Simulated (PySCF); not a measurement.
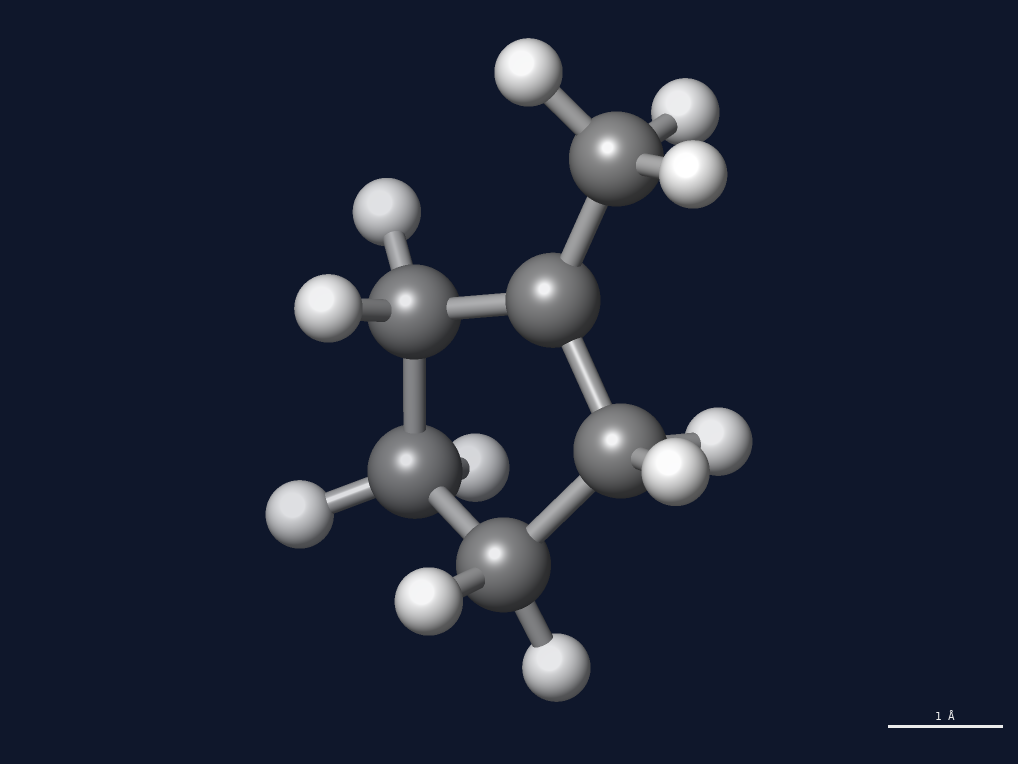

Rendered structure (ball-and-stick style). Colours: carbon grey, hydrogen white.

The species has charge +1 and is a spin singlet.

**Give the formula.**

C₆H₁₁⁺, 17 atoms: 6 carbon and 11 hydrogen.

**How many bonds of each kind are drawn?**

11 C–H, 6 C–C.

More results for the same structure follow; atom numbers are the same in all pictures, views and colours differ. The computed structure is the end point of a PBE0-D3(BJ)/def2-SVP optimisation. No frequency run is at hand to confirm it as a minimum.

**Excitation**

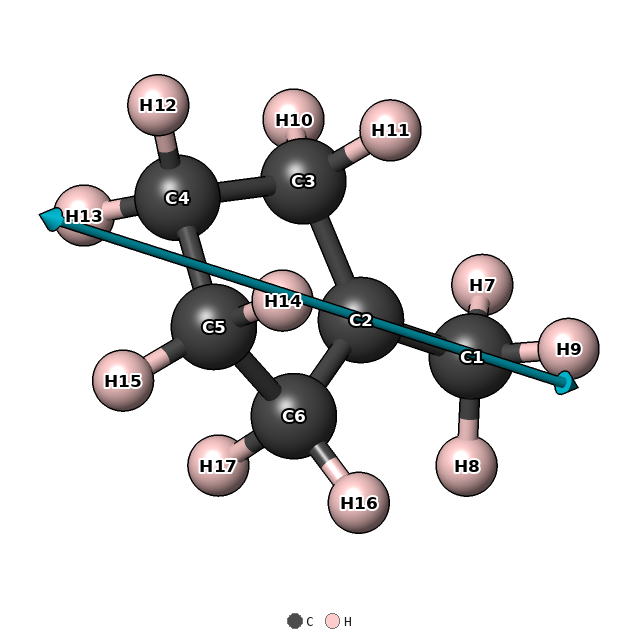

The double arrow shows the direction of the transition dipole to excited singlet state 4 (its length means nothing). No frequency run is at hand to confirm it as a minimum. Properties computed with TDDFT CAM-B3LYP/def2-SVPD, vertical, IEF-PCM tetrahydrofuran (non-equilibrium linear response), core orbitals frozen in the response (PySCF 2.14.0).

**How is the transition polarised?**

Nearly parallel to the C1–C2 bond.

**Give its energy, strength and character.**

6.09 eV (204 nm), oscillator strength 0.027, mainly HOMO−3 → LUMO (weight 0.63); transition dipole 1.07 D.

**Polarisability**

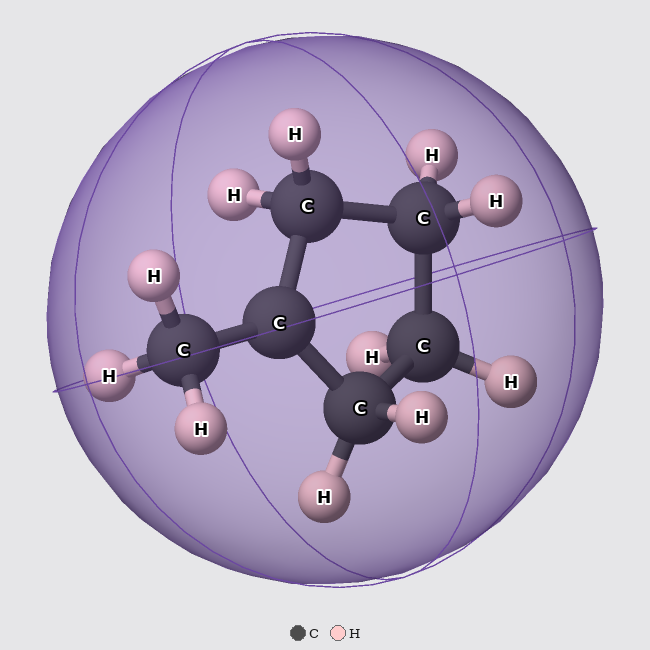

The ellipsoid shows the static dipole polarisability: its half-axes are proportional to the principal values. No frequency run is at hand to confirm it as a minimum. Level of theory: CAM-B3LYP/def2-SVPD (PySCF 2.14.0).

**How large and how anisotropic is the polarisability?**

Principal values 52.5, 65.4, 73.7 bohr³; mean 63.9 bohr³ (9.47 Å³); anisotropy 18.5 bohr³, so the longest axis is 1.40 times the shortest.

**Ring current**

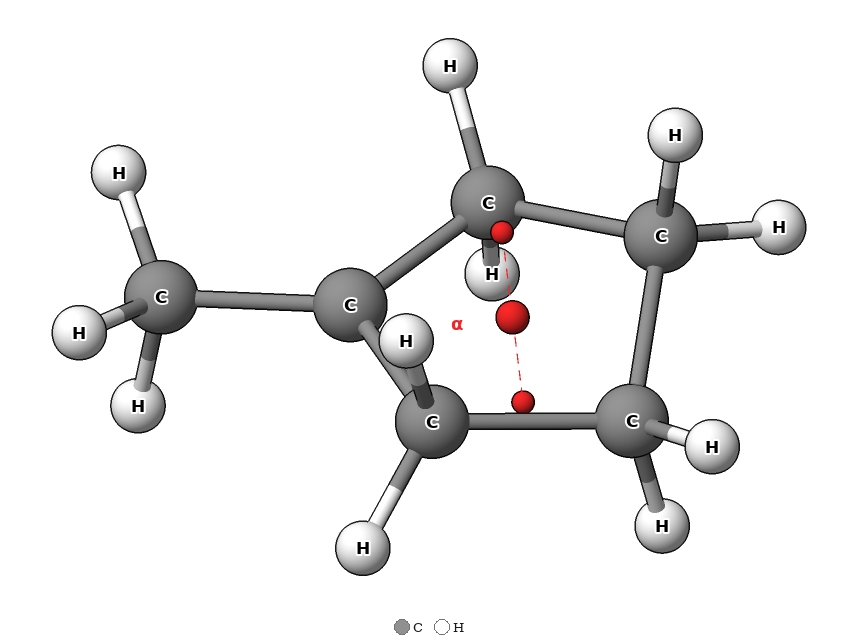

The small points mark where nucleus-independent chemical shifts (NICS) were computed: at the centre of each lettered ring and 1 Å above and below it. No frequency run is at hand to confirm it as a minimum. Properties computed with GIAO PBE0/pcSseg-1 NMR shielding, non-relativistic, IEF-PCM chloroform (PySCF 2.14.0).

Give NICS(0), NICS(1) and the out-of-plane component NICS(1)zz for each ring (means of the two sides).

```json
{"ring": "α", "members": "C5", "NICS(0)": "0.0", "NICS(1)": "−3.9", "NICS(1)zz": "−3.8"}
```

Values in ppm.

**What do the values say about the ring currents?**

Ring α: weak, as in a non-aromatic ring. NICS is one index among several.

**Charges**

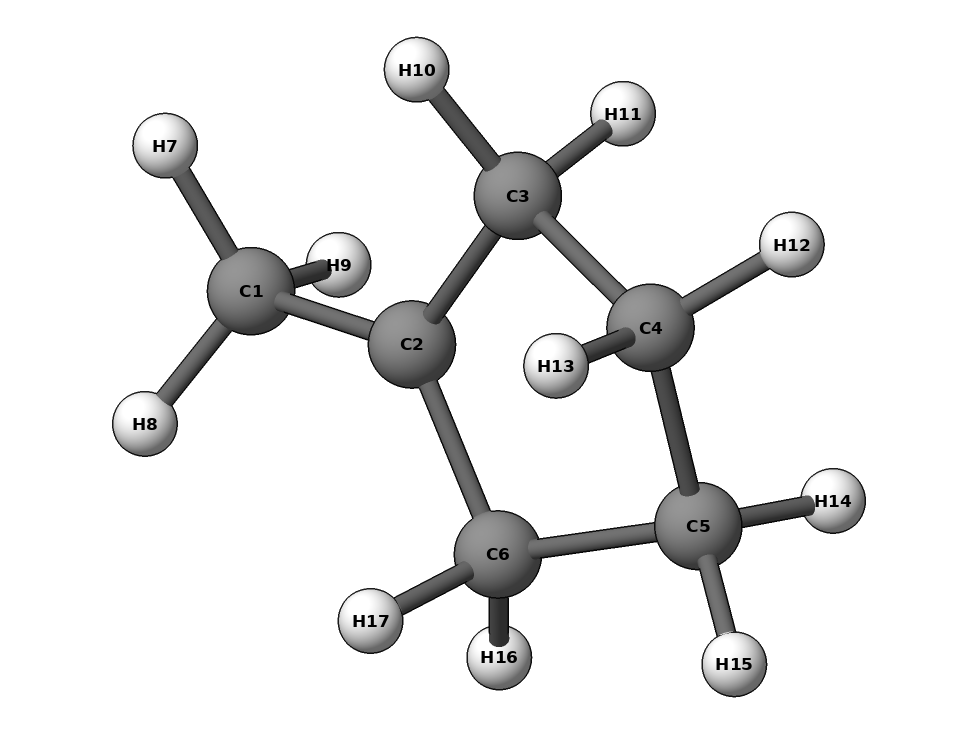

The questions are on Hirshfeld charges. No frequency run is at hand to confirm it as a minimum. Method: PBE0/pcSseg-1 in chloroform (IEF-PCM) (PySCF 2.14.0).

**Which atom carries the highest charge (most positive or least negative)?**

C2 (0.24 e).

**And the lowest?**

C1 (−0.06 e).

List the Hirshfeld charges.

| atom | value (e) |
| --- | --- |
| C1 | −0.06 |
| C2 | 0.24 |
| C3 | −0.03 |
| C4 | −0.05 |
| C5 | −0.05 |
| C6 | −0.03 |
| H7 | 0.09 |
| H8 | 0.10 |
| H9 | 0.12 |
| H10 | 0.09 |
| H11 | 0.11 |
| H12 | 0.07 |
| H13 | 0.06 |
| H14 | 0.06 |
| H15 | 0.07 |
| H16 | 0.09 |
| H17 | 0.11 |

Wall time of the runs with 17 atoms in the input: PBE0/pcSseg-1 NMR shielding, 50 s; TDDFT CAM-B3LYP/def2-SVPD (2 runs), 65 to 83 s each; PBE0-D3(BJ)/def2-SVP geometry optimisation, 1.9 min. They ran on one thread (processor not recorded). The times give a sense of scale, and aren't a controlled comparison.
